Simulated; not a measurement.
# Molecular dynamics, with input and output: WH2ClOF3 (part 1 of 3)

System: WH2ClOF3.
Method: RHF/def2-SVP.

It belongs to a series of runs on one base structure; here: dynamics from the start. Figures and captions count atoms from 1; the log counts them from 0 in places.

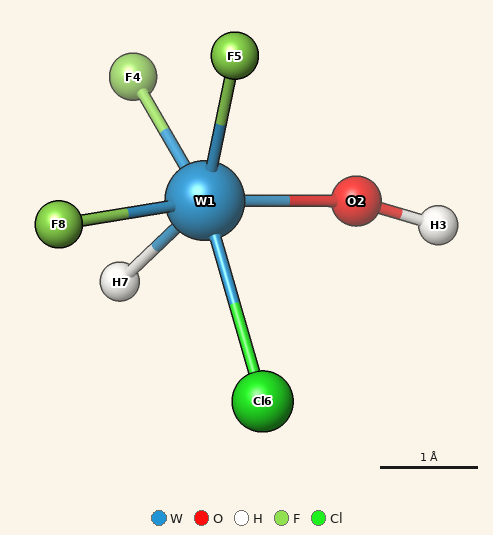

Fig. 1: The input geometry (ball-and-stick view, seen at a tilt; atoms are numbered from 1 in the order of the input). Sticks mark near contacts. Bond lengths as drawn: Cl–W 2.31 Å, F–W 1.84 to 1.87 Å, H–O 0.95 Å, H–W 1.68 Å and O–W 1.80 Å.

### Key numbers

```json
{"quantity": "outcome", "value": "finished"}
{"quantity": "mean temperature over the second half", "value": "179 K"}
{"quantity": "trajectory", "value": "250 steps, 125 fs"}
{"quantity": "ensemble", "value": "nvt_nose_hoover"}
{"quantity": "temperature in the input", "value": "300.0 K"}
{"quantity": "time step", "value": "0.5 fs"}
{"quantity": "potential energy (last step)", "value": "−24487.0810 eV"}
{"quantity": "mean-field energy (last step)", "value": "−24487.0810 eV"}
{"quantity": "largest force (length of the vector) (last step)", "value": "2.465 eV/Å"}
{"quantity": "hardware", "value": "2 threads of AMD EPYC (Zen 3), 192 GiB of memory available, shared host"}
{"quantity": "wall time", "value": "8.8 min (CPU time 17 min)"}
{"quantity": "peak memory", "value": "0.28 GiB"}
```

### Notes

So short a trajectory is not equilibrated. The mean temperature stays far from the 300 K of the thermostat over the second half: the run isn't equilibrated.

### The input
```yaml
crystal:
  periodic: [false, false, false]
  atoms:
    - { symbol: W, position_ang: [-0.123315, 0.088627, 0.022567] }
    - { symbol: O, position_ang: [-0.314094, -0.015429, 1.812501] }
    - { symbol: H, position_ang: [-0.678401, -0.124288, 2.678451] }
    - { symbol: F, position_ang: [1.719044, -0.162716, 0.120166] }
    - { symbol: F, position_ang: [0.378194, 1.889396, -0.094991] }
    - { symbol: Cl, position_ang: [-2.367287, -0.428554, -0.126886] }
    - { symbol: H, position_ang: [0.150747, -1.546907, -0.22828] }
    - { symbol: F, position_ang: [-0.214388, 0.14847, -1.816428] }
basis:
  gaussian: { orbitals: def2-SVP }
hamiltonian:
  xc: hf
md:
  timestep: 0.5
  n_steps: 250
  ensemble: nvt_nose_hoover
  temperature: 300.0
  initial_velocities: maxwell_boltzmann
  seed: 433895
```

Run as:
```bash
dft run input.yaml --threads 2 --pin off --max-ram 3072MiB --backend cpu --events-out ev --progress --plain --runs-dir out
```

### Output
```
Engine: dft, x86_64-unknown-linux-gnu
Functional definition: HF
  exchange = exact_x
  correlation = 0
1193 factors; integrals over basis functions are off by at most 3.0e-4 eV
mean field evaluation 1: about -24477.6420 eV, gradient 6.9e1 eV
mean field evaluation 2: about -24477.8759 eV, gradient 7.0e1 eV
mean field evaluation 4: about -24487.1498 eV, gradient 4.4e0 eV
mean field evaluation 8: about -24487.2615 eV, gradient 7.6e-1 eV
mean field evaluation 16: about -24487.2652 eV, gradient 2.4e-5 eV
mean field -24487.26518871 eV, -899.8903976207 hartree, gradient 2.4e-5 eV, S^2 0.000000; 0 other end points of the search recorded, 0 dependent functions left out
the calculation of the forces begins
reference -24487.26518871 eV, -899.8903976207 hartree; 34, 34 occupied and 82, 82 virtual orbitals, 1193 factors
md step     0: t =     0.00 fs  T =   300.0 K  F+E_penalty+E_count = -24487.26518871 eV  E_kin = 0.232668 eV  conserved = -24487.03252071 eV  (44 SCF iters)
these checks for a lower state are left out or cut short: starts, cluster_reference, orbital_swaps, neighbouring_geometries, increment
1193 factors; integrals over basis functions are off by at most 3.0e-4 eV
mean field -24487.25788697 eV, -899.8901292865 hartree, gradient 2.2e-5 eV, S^2 0.000000; 0 other end points of the search recorded, 0 dependent functions left out
the calculation of the forces begins
reference -24487.25788697 eV, -899.8901292865 hartree; 34, 34 occupied and 82, 82 virtual orbitals, 1193 factors
md step     1: t =     0.50 fs  T =   290.8 K  F+E_penalty+E_count = -24487.25788697 eV  E_kin = 0.225570 eV  conserved = -24487.03231692 eV  (46 SCF iters)
[... from here on the SCF iterations and repeated set-up lines of each step are left out, up to the last step ...]
md step     2: t =     1.00 fs  T =   268.2 K  F+E_penalty+E_count = -24487.23965276 eV  E_kin = 0.208007 eV  conserved = -24487.03164660 eV  (45 SCF iters)
md step     3: t =     1.50 fs  T =   244.9 K  F+E_penalty+E_count = -24487.22086990 eV  E_kin = 0.189932 eV  conserved = -24487.03093969 eV  (45 SCF iters)
md step     4: t =     2.00 fs  T =   234.0 K  F+E_penalty+E_count = -24487.21221414 eV  E_kin = 0.181470 eV  conserved = -24487.03074946 eV  (46 SCF iters)
md step     5: t =     2.50 fs  T =   239.0 K  F+E_penalty+E_count = -24487.21656277 eV  E_kin = 0.185366 eV  conserved = -24487.03120650 eV  (46 SCF iters)
md step     6: t =     3.00 fs  T =   251.7 K  F+E_penalty+E_count = -24487.22710588 eV  E_kin = 0.195242 eV  conserved = -24487.03188080 eV  (47 SCF iters)
md step     7: t =     3.50 fs  T =   259.6 K  F+E_penalty+E_count = -24487.23355474 eV  E_kin = 0.201334 eV  conserved = -24487.03224609 eV  (46 SCF iters)
md step     8: t =     4.00 fs  T =   255.2 K  F+E_penalty+E_count = -24487.22999908 eV  E_kin = 0.197912 eV  conserved = -24487.03212334 eV  (46 SCF iters)
md step     9: t =     4.50 fs  T =   240.2 K  F+E_penalty+E_count = -24487.21790846 eV  E_kin = 0.186274 eV  conserved = -24487.03168236 eV  (45 SCF iters)
md step    10: t =     5.00 fs  T =   222.7 K  F+E_penalty+E_count = -24487.20383813 eV  E_kin = 0.172692 eV  conserved = -24487.03120638 eV  (46 SCF iters)
md step    11: t =     5.50 fs  T =   211.8 K  F+E_penalty+E_count = -24487.19511852 eV  E_kin = 0.164275 eV  conserved = -24487.03091758 eV  (46 SCF iters)
md step    12: t =     6.00 fs  T =   213.3 K  F+E_penalty+E_count = -24487.19627558 eV  E_kin = 0.165439 eV  conserved = -24487.03092691 eV  (46 SCF iters)
md step    13: t =     6.50 fs  T =   227.0 K  F+E_penalty+E_count = -24487.20716516 eV  E_kin = 0.176034 eV  conserved = -24487.03124025 eV  (45 SCF iters)
md step    14: t =     7.00 fs  T =   246.6 K  F+E_penalty+E_count = -24487.22286733 eV  E_kin = 0.191239 eV  conserved = -24487.03176058 eV  (46 SCF iters)
md step    15: t =     7.50 fs  T =   262.0 K  F+E_penalty+E_count = -24487.23532029 eV  E_kin = 0.203198 eV  conserved = -24487.03228030 eV  (45 SCF iters)
md step    16: t =     8.00 fs  T =   263.5 K  F+E_penalty+E_count = -24487.23670680 eV  E_kin = 0.204383 eV  conserved = -24487.03251027 eV  (46 SCF iters)
md step    17: t =     8.50 fs  T =   247.5 K  F+E_penalty+E_count = -24487.22392460 eV  E_kin = 0.191915 eV  conserved = -24487.03222472 eV  (46 SCF iters)
md step    18: t =     9.00 fs  T =   219.9 K  F+E_penalty+E_count = -24487.20178904 eV  E_kin = 0.170528 eV  conserved = -24487.03150442 eV  (45 SCF iters)
md step    19: t =     9.50 fs  T =   194.6 K  F+E_penalty+E_count = -24487.18146254 eV  E_kin = 0.150903 eV  conserved = -24487.03082920 eV  (70 SCF iters)
md step    20: t =    10.00 fs  T =   184.0 K  F+E_penalty+E_count = -24487.17317099 eV  E_kin = 0.142740 eV  conserved = -24487.03072862 eV  (46 SCF iters)
md step    21: t =    10.50 fs  T =   190.3 K  F+E_penalty+E_count = -24487.17848295 eV  E_kin = 0.147563 eV  conserved = -24487.03124660 eV  (46 SCF iters)
md step    22: t =    11.00 fs  T =   203.9 K  F+E_penalty+E_count = -24487.18965789 eV  E_kin = 0.158114 eV  conserved = -24487.03190507 eV  (45 SCF iters)
md step    23: t =    11.50 fs  T =   212.4 K  F+E_penalty+E_count = -24487.19656904 eV  E_kin = 0.164754 eV  conserved = -24487.03221437 eV  (45 SCF iters)
md step    24: t =    12.00 fs  T =   209.5 K  F+E_penalty+E_count = -24487.19408394 eV  E_kin = 0.162467 eV  conserved = -24487.03205815 eV  (45 SCF iters)
md step    25: t =    12.50 fs  T =   197.3 K  F+E_penalty+E_count = -24487.18415941 eV  E_kin = 0.153009 eV  conserved = -24487.03163377 eV  (46 SCF iters)
md step    26: t =    13.00 fs  T =   183.6 K  F+E_penalty+E_count = -24487.17309889 eV  E_kin = 0.142412 eV  conserved = -24487.03121253 eV  (44 SCF iters)
md step    27: t =    13.50 fs  T =   176.6 K  F+E_penalty+E_count = -24487.16738134 eV  E_kin = 0.136961 eV  conserved = -24487.03098911 eV  (44 SCF iters)
md step    28: t =    14.00 fs  T =   180.6 K  F+E_penalty+E_count = -24487.17049041 eV  E_kin = 0.140055 eV  conserved = -24487.03104930 eV  (45 SCF iters)
md step    29: t =    14.50 fs  T =   194.4 K  F+E_penalty+E_count = -24487.18145010 eV  E_kin = 0.150733 eV  conserved = -24487.03138131 eV  (45 SCF iters)
md step    30: t =    15.00 fs  T =   211.3 K  F+E_penalty+E_count = -24487.19501859 eV  E_kin = 0.163864 eV  conserved = -24487.03187593 eV  (45 SCF iters)
md step    31: t =    15.50 fs  T =   221.8 K  F+E_penalty+E_count = -24487.20353223 eV  E_kin = 0.171999 eV  conserved = -24487.03231812 eV  (45 SCF iters)
md step    32: t =    16.00 fs  T =   217.7 K  F+E_penalty+E_count = -24487.20039316 eV  E_kin = 0.168817 eV  conserved = -24487.03242837 eV  (45 SCF iters)
md step    33: t =    16.50 fs  T =   197.6 K  F+E_penalty+E_count = -24487.18435037 eV  E_kin = 0.153243 eV  conserved = -24487.03202561 eV  (45 SCF iters)
md step    34: t =    17.00 fs  T =   169.8 K  F+E_penalty+E_count = -24487.16197116 eV  E_kin = 0.131682 eV  conserved = -24487.03126780 eV  (45 SCF iters)
md step    35: t =    17.50 fs  T =   148.6 K  F+E_penalty+E_count = -24487.14492549 eV  E_kin = 0.115279 eV  conserved = -24487.03068021 eV  (46 SCF iters)
md step    36: t =    18.00 fs  T =   145.0 K  F+E_penalty+E_count = -24487.14208455 eV  E_kin = 0.112436 eV  conserved = -24487.03073621 eV  (46 SCF iters)
md step    37: t =    18.50 fs  T =   157.9 K  F+E_penalty+E_count = -24487.15264231 eV  E_kin = 0.122426 eV  conserved = -24487.03136210 eV  (46 SCF iters)
md step    38: t =    19.00 fs  T =   175.8 K  F+E_penalty+E_count = -24487.16716006 eV  E_kin = 0.136350 eV  conserved = -24487.03202326 eV  (46 SCF iters)
md step    39: t =    19.50 fs  T =   186.2 K  F+E_penalty+E_count = -24487.17535895 eV  E_kin = 0.144380 eV  conserved = -24487.03226893 eV  (46 SCF iters)
md step    40: t =    20.00 fs  T =   183.5 K  F+E_penalty+E_count = -24487.17300261 eV  E_kin = 0.142326 eV  conserved = -24487.03204747 eV  (46 SCF iters)
md step    41: t =    20.50 fs  T =   171.4 K  F+E_penalty+E_count = -24487.16304322 eV  E_kin = 0.132904 eV  conserved = -24487.03159013 eV  (46 SCF iters)
md step    42: t =    21.00 fs  T =   158.2 K  F+E_penalty+E_count = -24487.15232363 eV  E_kin = 0.122681 eV  conserved = -24487.03117127 eV  (47 SCF iters)
md step    43: t =    21.50 fs  T =   152.1 K  F+E_penalty+E_count = -24487.14732033 eV  E_kin = 0.117949 eV  conserved = -24487.03097601 eV  (47 SCF iters)
md step    44: t =    22.00 fs  T =   156.9 K  F+E_penalty+E_count = -24487.15110873 eV  E_kin = 0.121713 eV  conserved = -24487.03107836 eV  (47 SCF iters)
md step    45: t =    22.50 fs  T =   170.7 K  F+E_penalty+E_count = -24487.16210232 eV  E_kin = 0.132421 eV  conserved = -24487.03145020 eV  (45 SCF iters)
md step    46: t =    23.00 fs  T =   186.2 K  F+E_penalty+E_count = -24487.17451890 eV  E_kin = 0.144426 eV  conserved = -24487.03195953 eV  (45 SCF iters)
md step    47: t =    23.50 fs  T =   193.7 K  F+E_penalty+E_count = -24487.18058317 eV  E_kin = 0.150188 eV  conserved = -24487.03236722 eV  (45 SCF iters)
md step    48: t =    24.00 fs  T =   185.7 K  F+E_penalty+E_count = -24487.17436082 eV  E_kin = 0.144054 eV  conserved = -24487.03238783 eV  (45 SCF iters)
md step    49: t =    24.50 fs  T =   162.9 K  F+E_penalty+E_count = -24487.15606925 eV  E_kin = 0.126373 eV  conserved = -24487.03188029 eV  (45 SCF iters)
md step    50: t =    25.00 fs  T =   135.5 K  F+E_penalty+E_count = -24487.13389692 eV  E_kin = 0.105090 eV  conserved = -24487.03108208 eV  (88 SCF iters)
md step    51: t =    25.50 fs  T =   118.5 K  F+E_penalty+E_count = -24487.12010965 eV  E_kin = 0.091898 eV  conserved = -24487.03056693 eV  (46 SCF iters)
md step    52: t =    26.00 fs  T =   121.4 K  F+E_penalty+E_count = -24487.12248991 eV  E_kin = 0.094169 eV  conserved = -24487.03075399 eV  (46 SCF iters)
md step    53: t =    26.50 fs  T =   140.9 K  F+E_penalty+E_count = -24487.13825603 eV  E_kin = 0.109315 eV  conserved = -24487.03146362 eV  (46 SCF iters)
md step    54: t =    27.00 fs  T =   163.9 K  F+E_penalty+E_count = -24487.15663239 eV  E_kin = 0.127140 eV  conserved = -24487.03212131 eV  (46 SCF iters)
md step    55: t =    27.50 fs  T =   177.6 K  F+E_penalty+E_count = -24487.16727419 eV  E_kin = 0.137706 eV  conserved = -24487.03232051 eV  (45 SCF iters)
md step    56: t =    28.00 fs  T =   177.2 K  F+E_penalty+E_count = -24487.16657184 eV  E_kin = 0.137391 eV  conserved = -24487.03206351 eV  (45 SCF iters)
md step    57: t =    28.50 fs  T =   166.9 K  F+E_penalty+E_count = -24487.15799778 eV  E_kin = 0.129411 eV  conserved = -24487.03159863 eV  (45 SCF iters)
md step    58: t =    29.00 fs  T =   155.3 K  F+E_penalty+E_count = -24487.14850572 eV  E_kin = 0.120453 eV  conserved = -24487.03118891 eV  (45 SCF iters)
md step    59: t =    29.50 fs  T =   150.4 K  F+E_penalty+E_count = -24487.14440576 eV  E_kin = 0.116658 eV  conserved = -24487.03100398 eV  (46 SCF iters)
md step    60: t =    30.00 fs  T =   155.8 K  F+E_penalty+E_count = -24487.14856544 eV  E_kin = 0.120838 eV  conserved = -24487.03110801 eV  (46 SCF iters)
md step    61: t =    30.50 fs  T =   169.4 K  F+E_penalty+E_count = -24487.15931798 eV  E_kin = 0.131366 eV  conserved = -24487.03146768 eV  (46 SCF iters)
md step    62: t =    31.00 fs  T =   184.1 K  F+E_penalty+E_count = -24487.17104014 eV  E_kin = 0.142762 eV  conserved = -24487.03194401 eV  (47 SCF iters)
md step    63: t =    31.50 fs  T =   190.8 K  F+E_penalty+E_count = -24487.17647452 eV  E_kin = 0.148011 eV  conserved = -24487.03229105 eV  (46 SCF iters)
md step    64: t =    32.00 fs  T =   183.6 K  F+E_penalty+E_count = -24487.17064038 eV  E_kin = 0.142398 eV  conserved = -24487.03223450 eV  (46 SCF iters)
md step    65: t =    32.50 fs  T =   164.3 K  F+E_penalty+E_count = -24487.15492399 eV  E_kin = 0.127392 eV  conserved = -24487.03168071 eV  (46 SCF iters)
md step    66: t =    33.00 fs  T =   143.8 K  F+E_penalty+E_count = -24487.13815044 eV  E_kin = 0.111509 eV  conserved = -24487.03093101 eV  (46 SCF iters)
md step    67: t =    33.50 fs  T =   136.2 K  F+E_penalty+E_count = -24487.13177901 eV  E_kin = 0.105637 eV  conserved = -24487.03056256 eV  (47 SCF iters)
md step    68: t =    34.00 fs  T =   148.3 K  F+E_penalty+E_count = -24487.14135276 eV  E_kin = 0.115012 eV  conserved = -24487.03089825 eV  (48 SCF iters)
md step    69: t =    34.50 fs  T =   173.9 K  F+E_penalty+E_count = -24487.16182644 eV  E_kin = 0.134889 eV  conserved = -24487.03165257 eV  (47 SCF iters)
md step    70: t =    35.00 fs  T =   199.0 K  F+E_penalty+E_count = -24487.18167560 eV  E_kin = 0.154333 eV  conserved = -24487.03224453 eV  (48 SCF iters)
md step    71: t =    35.50 fs  T =   211.8 K  F+E_penalty+E_count = -24487.19147527 eV  E_kin = 0.164244 eV  conserved = -24487.03234176 eV  (47 SCF iters)
md step    72: t =    36.00 fs  T =   209.5 K  F+E_penalty+E_count = -24487.18916299 eV  E_kin = 0.162475 eV  conserved = -24487.03201426 eV  (47 SCF iters)
md step    73: t =    36.50 fs  T =   197.7 K  F+E_penalty+E_count = -24487.17935400 eV  E_kin = 0.153360 eV  conserved = -24487.03153188 eV  (47 SCF iters)
md step    74: t =    37.00 fs  T =   185.6 K  F+E_penalty+E_count = -24487.16935516 eV  E_kin = 0.143949 eV  conserved = -24487.03114722 eV  (48 SCF iters)
md step    75: t =    37.50 fs  T =   180.6 K  F+E_penalty+E_count = -24487.16516427 eV  E_kin = 0.140093 eV  conserved = -24487.03100853 eV  (47 SCF iters)
md step    76: t =    38.00 fs  T =   185.6 K  F+E_penalty+E_count = -24487.16899133 eV  E_kin = 0.143969 eV  conserved = -24487.03115889 eV  (46 SCF iters)
md step    77: t =    38.50 fs  T =   197.7 K  F+E_penalty+E_count = -24487.17850620 eV  E_kin = 0.153310 eV  conserved = -24487.03154530 eV  (45 SCF iters)
md step    78: t =    39.00 fs  T =   209.3 K  F+E_penalty+E_count = -24487.18773768 eV  E_kin = 0.162304 eV  conserved = -24487.03201011 eV  (46 SCF iters)
md step    79: t =    39.50 fs  T =   211.7 K  F+E_penalty+E_count = -24487.18968321 eV  E_kin = 0.164202 eV  conserved = -24487.03229713 eV  (46 SCF iters)
md step    80: t =    40.00 fs  T =   200.2 K  F+E_penalty+E_count = -24487.18035402 eV  E_kin = 0.155259 eV  conserved = -24487.03214717 eV  (46 SCF iters)
md step    81: t =    40.50 fs  T =   178.4 K  F+E_penalty+E_count = -24487.16258245 eV  E_kin = 0.138332 eV  conserved = -24487.03152381 eV  (46 SCF iters)
md step    82: t =    41.00 fs  T =   158.4 K  F+E_penalty+E_count = -24487.14620700 eV  E_kin = 0.122879 eV  conserved = -24487.03080035 eV  (46 SCF iters)
md step    83: t =    41.50 fs  T =   153.9 K  F+E_penalty+E_count = -24487.14223620 eV  E_kin = 0.119334 eV  conserved = -24487.03056188 eV  (47 SCF iters)
md step    84: t =    42.00 fs  T =   169.0 K  F+E_penalty+E_count = -24487.15423562 eV  E_kin = 0.131053 eV  conserved = -24487.03104019 eV  (47 SCF iters)
md step    85: t =    42.50 fs  T =   195.0 K  F+E_penalty+E_count = -24487.17498241 eV  E_kin = 0.151217 eV  conserved = -24487.03184894 eV  (47 SCF iters)
md step    86: t =    43.00 fs  T =   216.6 K  F+E_penalty+E_count = -24487.19204591 eV  E_kin = 0.167994 eV  conserved = -24487.03239449 eV  (46 SCF iters)
md step    87: t =    43.50 fs  T =   222.9 K  F+E_penalty+E_count = -24487.19661415 eV  E_kin = 0.172836 eV  conserved = -24487.03240059 eV  (46 SCF iters)
md step    88: t =    44.00 fs  T =   212.6 K  F+E_penalty+E_count = -24487.18797499 eV  E_kin = 0.164887 eV  conserved = -24487.03198973 eV  (46 SCF iters)
md step    89: t =    44.50 fs  T =   193.1 K  F+E_penalty+E_count = -24487.17202427 eV  E_kin = 0.149738 eV  conserved = -24487.03145210 eV  (72 SCF iters)
md step    90: t =    45.00 fs  T =   174.4 K  F+E_penalty+E_count = -24487.15692211 eV  E_kin = 0.135289 eV  conserved = -24487.03104061 eV  (46 SCF iters)
md step    91: t =    45.50 fs  T =   164.8 K  F+E_penalty+E_count = -24487.14905508 eV  E_kin = 0.127788 eV  conserved = -24487.03090040 eV  (46 SCF iters)
md step    92: t =    46.00 fs  T =   166.9 K  F+E_penalty+E_count = -24487.15061479 eV  E_kin = 0.129403 eV  conserved = -24487.03106964 eV  (46 SCF iters)
md step    93: t =    46.50 fs  T =   177.4 K  F+E_penalty+E_count = -24487.15894178 eV  E_kin = 0.137552 eV  conserved = -24487.03148489 eV  (45 SCF iters)
md step    94: t =    47.00 fs  T =   188.2 K  F+E_penalty+E_count = -24487.16761009 eV  E_kin = 0.145991 eV  conserved = -24487.03196907 eV  (45 SCF iters)
md step    95: t =    47.50 fs  T =   190.5 K  F+E_penalty+E_count = -24487.16934219 eV  E_kin = 0.147714 eV  conserved = -24487.03224528 eV  (45 SCF iters)
md step    96: t =    48.00 fs  T =   179.4 K  F+E_penalty+E_count = -24487.16033885 eV  E_kin = 0.139164 eV  conserved = -24487.03205616 eV  (45 SCF iters)
md step    97: t =    48.50 fs  T =   159.5 K  F+E_penalty+E_count = -24487.14400846 eV  E_kin = 0.123726 eV  conserved = -24487.03140853 eV  (45 SCF iters)
md step    98: t =    49.00 fs  T =   143.3 K  F+E_penalty+E_count = -24487.13048758 eV  E_kin = 0.111105 eV  conserved = -24487.03073123 eV  (45 SCF iters)
md step    99: t =    49.50 fs  T =   143.1 K  F+E_penalty+E_count = -24487.13003321 eV  E_kin = 0.110994 eV  conserved = -24487.03060141 eV  (46 SCF iters)
md step   100: t =    50.00 fs  T =   161.4 K  F+E_penalty+E_count = -24487.14457143 eV  E_kin = 0.125200 eV  conserved = -24487.03116423 eV  (46 SCF iters)
md step   101: t =    50.50 fs  T =   187.9 K  F+E_penalty+E_count = -24487.16560049 eV  E_kin = 0.145697 eV  conserved = -24487.03196457 eV  (46 SCF iters)
md step   102: t =    51.00 fs  T =   207.2 K  F+E_penalty+E_count = -24487.18077652 eV  E_kin = 0.160714 eV  conserved = -24487.03243077 eV  (46 SCF iters)
md step   103: t =    51.50 fs  T =   209.9 K  F+E_penalty+E_count = -24487.18247550 eV  E_kin = 0.162816 eV  conserved = -24487.03235511 eV  (46 SCF iters)
md step   104: t =    52.00 fs  T =   196.5 K  F+E_penalty+E_count = -24487.17128641 eV  E_kin = 0.152399 eV  conserved = -24487.03190434 eV  (45 SCF iters)
md step   105: t =    52.50 fs  T =   175.1 K  F+E_penalty+E_count = -24487.15382063 eV  E_kin = 0.135764 eV  conserved = -24487.03137115 eV  (46 SCF iters)
md step   106: t =    53.00 fs  T =   155.8 K  F+E_penalty+E_count = -24487.13827071 eV  E_kin = 0.120863 eV  conserved = -24487.03099063 eV  (46 SCF iters)
md step   107: t =    53.50 fs  T =   146.4 K  F+E_penalty+E_count = -24487.13061260 eV  E_kin = 0.113555 eV  conserved = -24487.03088919 eV  (45 SCF iters)
md step   108: t =    54.00 fs  T =   148.9 K  F+E_penalty+E_count = -24487.13246978 eV  E_kin = 0.115455 eV  conserved = -24487.03109236 eV  (46 SCF iters)
md step   109: t =    54.50 fs  T =   159.2 K  F+E_penalty+E_count = -24487.14067822 eV  E_kin = 0.123491 eV  conserved = -24487.03152558 eV  (46 SCF iters)
md step   110: t =    55.00 fs  T =   169.2 K  F+E_penalty+E_count = -24487.14856688 eV  E_kin = 0.131188 eV  conserved = -24487.03199847 eV  (46 SCF iters)
md step   111: t =    55.50 fs  T =   169.9 K  F+E_penalty+E_count = -24487.14908141 eV  E_kin = 0.131769 eV  conserved = -24487.03222542 eV  (46 SCF iters)
md step   112: t =    56.00 fs  T =   157.9 K  F+E_penalty+E_count = -24487.13921335 eV  E_kin = 0.122446 eV  conserved = -24487.03196793 eV  (47 SCF iters)
md step   113: t =    56.50 fs  T =   138.7 K  F+E_penalty+E_count = -24487.12338856 eV  E_kin = 0.107559 eV  conserved = -24487.03129446 eV  (46 SCF iters)
md step   114: t =    57.00 fs  T =   125.1 K  F+E_penalty+E_count = -24487.11205294 eV  E_kin = 0.097060 eV  conserved = -24487.03069486 eV  (46 SCF iters)
```
